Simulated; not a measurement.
## Electronic structure of C₃H₉ClFMoNO₂ (SMILES C[N]=[Mo]([F])([Cl])([O]C)[O]C) in real space

Input file:

```
crystal:
  periodic: [false, false, false]
  atoms:
    - {symbol: C, position_ang: [1.771489, -1.630600, -1.283897]}
    - {symbol: N, position_ang: [0.727850, -0.861253, -0.735715]}
    - {symbol: Mo, position_ang: [-0.778743, -0.282003, -0.149248]}
    - {symbol: F, position_ang: [-1.664633, -1.535249, -1.227381]}
    - {symbol: Cl, position_ang: [-3.020344, 0.081777, 0.640447]}
    - {symbol: O, position_ang: [-0.696378, 1.451707, -0.740231]}
    - {symbol: C, position_ang: [0.300261, 2.182805, -1.407256]}
    - {symbol: O, position_ang: [-0.263788, -0.441084, 1.631636]}
    - {symbol: C, position_ang: [-0.934493, -0.190553, 2.848626]}
    - {symbol: H, position_ang: [2.410290, -1.018862, -1.929031]}
    - {symbol: H, position_ang: [1.354236, -2.450912, -1.879851]}
    - {symbol: H, position_ang: [2.389133, -2.052581, -0.483078]}
    - {symbol: H, position_ang: [1.160313, 1.549134, -1.643708]}
    - {symbol: H, position_ang: [0.622104, 3.008852, -0.768137]}
    - {symbol: H, position_ang: [-0.120207, 2.588609, -2.330525]}
    - {symbol: H, position_ang: [-0.205341, -0.343603, 3.648639]}
    - {symbol: H, position_ang: [-1.315782, 0.831506, 2.885144]}
    - {symbol: H, position_ang: [-1.773567, -0.876191, 2.975664]}
basis:
  gaussian: {orbitals: def2-TZVPP}
hamiltonian: {xc: pbe0, dispersion: d4}
output: {orbitals: {seedname: orbitals}}
```

Launched as:

```sh
dft run in.yaml --threads 4 --pin off --events-out ev --progress --plain --max-ram 66560MiB --backend cuda --devices 0, --max-vram 37GiB
```

Geometry: PBE0-D4/def2-TZVP; core potentials replace the inner electrons of Mo.

Computed with RKS PBE0-D4/def2-TZVPP.

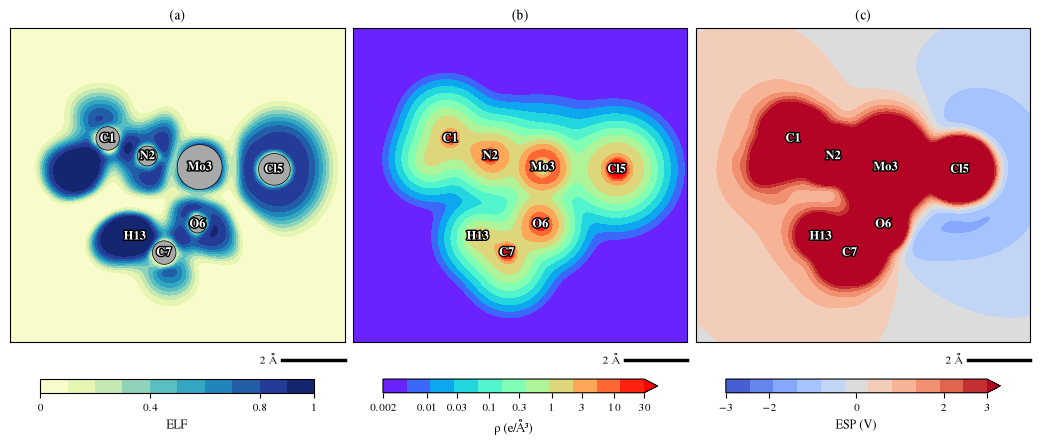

Figure 1. (a) electron localisation function; (b) electron density; (c) molecular electrostatic potential on the plane of atoms O6, C7 and H13. Grey discs cover the atomic cores in the ELF map.

Q: Interpret the plot.

A: The section cuts through C, N, Mo, Cl, O and H sites. C–O (1.40 Å): the density is about 2.1 e/Å³ at the midpoint, with its minimum of 1.7 e/Å³ about 0.5 Å from C; the ELF peaks at about 0.85 between the atoms; a shared but strongly polarised pair. C–N (1.41 Å): ρ at the midpoint is about 2.1 e/Å³; the ELF peaks at about 0.90 between the atoms: a covalent bond. Mo–N (1.72 Å): the density is about 1.7 e/Å³ at the midpoint; the ELF peaks at about 0.65 in the valence shell of N, 0.6 Å from its nucleus, and drops to about 0.30 between the two atoms. Mo–O (1.83 Å): ρ at the midpoint is about 1.3 e/Å³; the ELF peaks at about 0.85 in the valence shell of O, 0.6 Å from its nucleus, and drops to about 0.35 between the two atoms. Mo–Cl (2.40 Å): ρ at the midpoint is about 0.55 e/Å³; the ELF peaks at about 0.85 in the valence shell of Cl, 0.8 Å from its nucleus, and is about 0.35 at the midpoint. In this plane, outside the dense part of the molecule, the potential is most negative (−1.4 V) near Cl5.

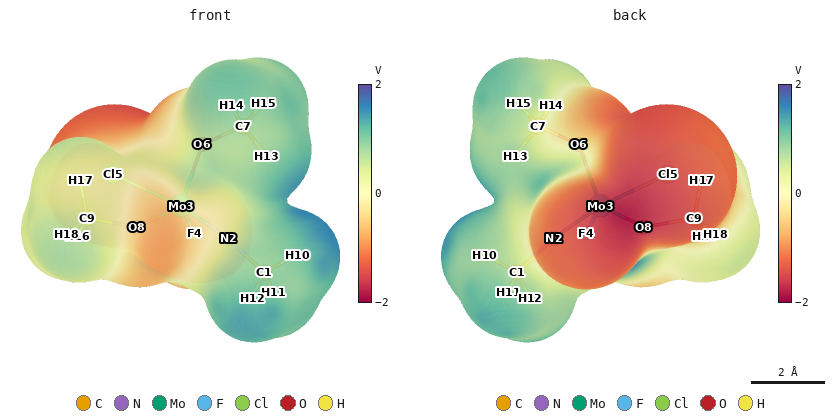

Figure 2. The electrostatic potential painted on the density surface at 0.002 e/bohr³, seen from the front and from behind; the colour scale runs from red (negative) to blue (positive).

Q: Describe the electrostatic potential map.

A: The most negative region (about −1.8 V, or −42 kcal/mol for a unit charge) lies over F4 and Cl5, the most positive (about +1.6 V, or +37 kcal/mol for a unit charge) over Mo3 and H10.

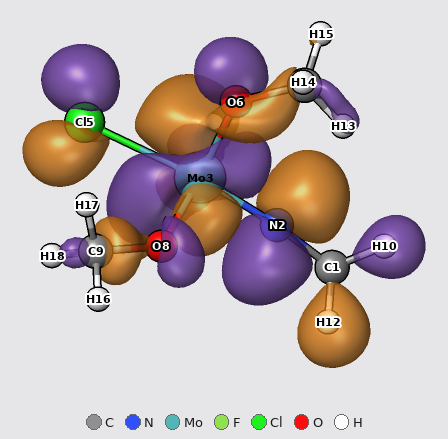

Figure 3. One frontier orbital at ±0.06 Å⁻³ᐟ² (orange and purple are the two phases), seen at an oblique angle.

Q: Which orbital is it: HOMO or LUMO?

A: The LUMO, at −2.35 eV. Its weight (Hirshfeld) is mainly on Mo3 (about 55 %), N2 (about 20 %) and Cl5 (about 5 %).

Run time: the PBE0-D4/def2-TZVPP single point behind this (18 atoms in its input) took 5.5 s of wall time on one NVIDIA H100 GPU, with 4 threads of AMD EPYC 7R13. The host and GPU were shared with other jobs. The program was a development build.
